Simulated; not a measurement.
# Transmission over the surface Brillouin zone: Pt(111) / one layer of Au(111) / Pt(111)

Electrons pass Pt(111) / one layer of Au(111) / Pt(111) along the stacking direction (PBE). Each point is one wave vector in the plane, which is kept on the way through; one spin is counted, at 0.01 eV from the Fermi level. The mesh has 30 × 30 points. All parts share one lattice in the plane, so those that would have another are stretched or squeezed there. The atoms stand where they were built, without relaxation. Spin–orbit coupling is left out.

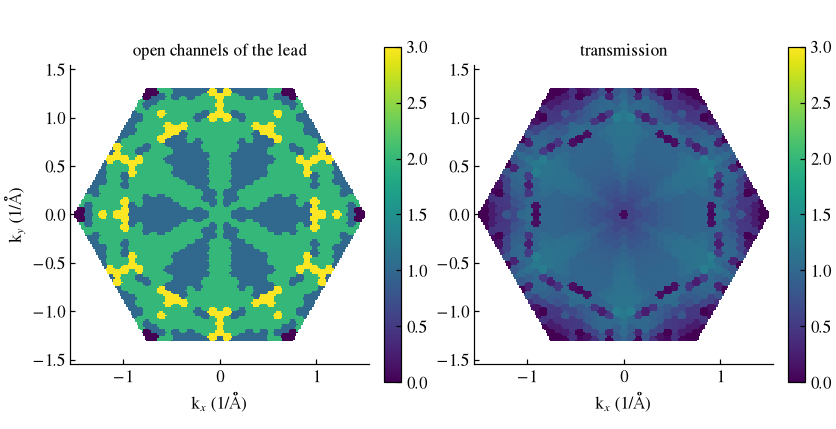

Averaged over the zone the lead offers 1.72 channels a cell and 0.79 passes, 46 %.

Unless a measurement is named, the values are calculated.

Measured cost: 90 s on 4 threads of Intel Xeon Platinum 8488C (Sapphire Rapids), shared host (SCF and transmission, PBE, Pt8Au, 9 atoms, k-mesh 15×15×2, cutoff 420 eV).
